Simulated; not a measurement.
# C2HGaSe (SMILES C#C[Se][Ga]): what the fields show

```xyz
5

C    -1.4950    0.0365   -0.0900
C    -0.5561    0.1671    0.6927
Ga    1.2706   -0.4321   -0.9439
Se    1.0624    0.2578    1.5461
H    -2.3875   -0.0463   -0.6820
```

Geometry: B3LYP-D3(BJ)/def2-SVP.

These are results of an electronic-structure code, isolated molecule in a Gaussian basis; Kohn-Sham density functional theory, functional PBE0, not measurements.

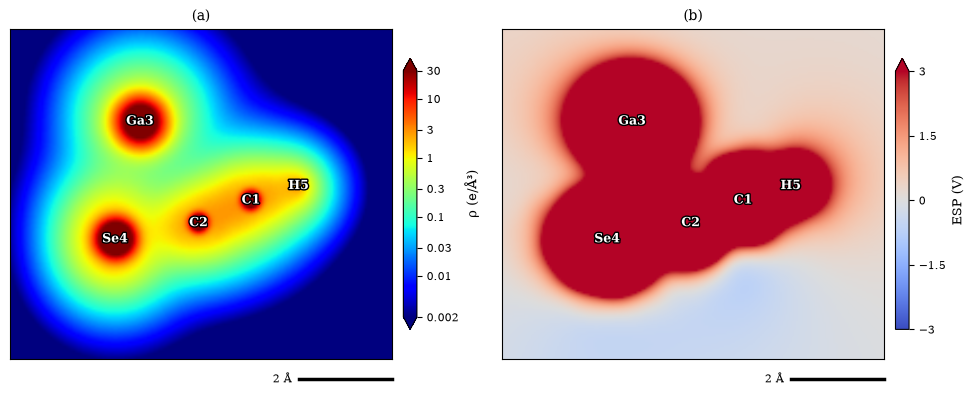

Figure 1. (a) electron density; (b) electrostatic potential on the molecular plane.

Question: Read the bonding off the picture.

Answer: Atoms in the plane: C, Ga, Se and H. C–C (1.23 Å): ρ at the midpoint is about 2.7 e/Å³. C–Se (1.83 Å): ρ is about 1.1 e/Å³ halfway. Ga–Se (2.59 Å): the density is about 0.39 e/Å³ at the midpoint. C–H (1.07 Å): ρ is about 2.1 e/Å³ halfway. In this plane, outside the dense part of the molecule, the potential is most negative (−0.7 V) near C2.

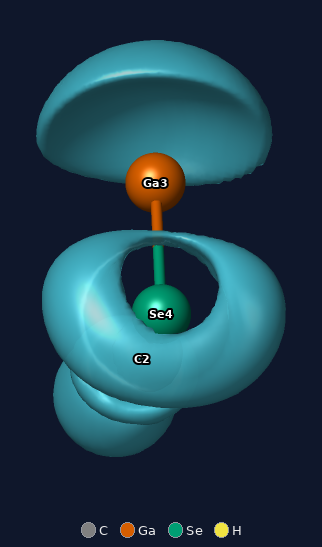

Figure 2. Isosurface of the ELF at 0.8 (cyan), seen at an oblique angle. Only the valence region is drawn (cores and ρ < 0.01 e/Å³ removed).

Question: Where are the electrons localised?

Answer: The ELF exceeds this value in one region between bonded C–C atoms (shared pairs), one region between bonded C–Se atoms (shared pairs), one region around a hydrogen nucleus, one lobe on Ga, pointing away from the bonds (lone pairs) and one region wrapped around Se (its valence shell). Profiles from the grid: C–C (1.23 Å): the ELF peaks at about 0.85 between the atoms: a multiple bond. C–Se (1.83 Å): the ELF peaks at about 0.90 between the atoms; a covalent bond.

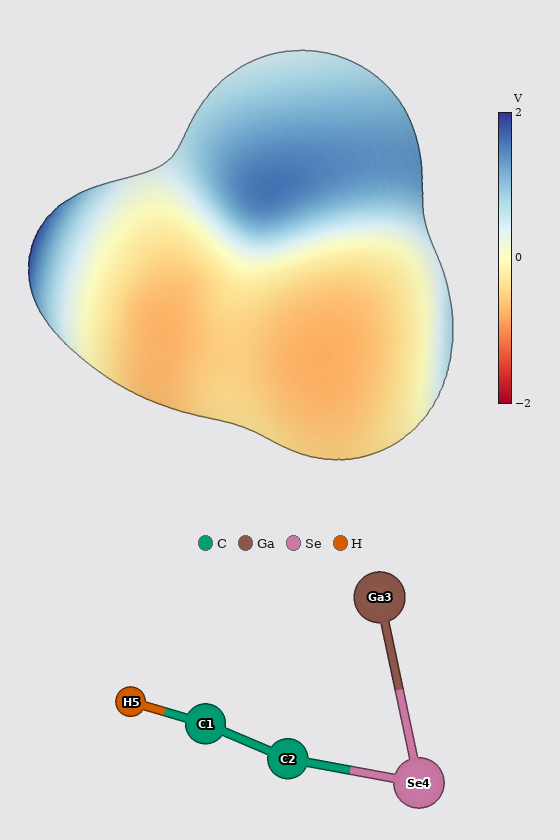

Figure 3. The molecular electrostatic potential painted on the density surface at 0.002 e/bohr³, seen across its widest extent; the colour scale runs from red (negative) to blue (positive). The bare structure is drawn below in the same view.

Question: Which sites attract a positive test charge, and which a negative one?

Answer: A positive charge is drawn to the negative regions and a negative charge to the positive ones. The most negative region (about −0.8 V) lies over C1, C2 and Se4, the most positive (about +1.9 V) over H5.

The run behind this (5 atoms in its input) took 24 s of wall time on 2 threads of Intel Xeon at 2.5 GHz (Skylake/Cascade Lake). Command: `dft run input.yaml --threads 2 --pin off --max-ram 4350MiB --events-out events.jsonl --progress --plain --runs-dir runs`. The host was shared, so the time is rough. The program was a development build.
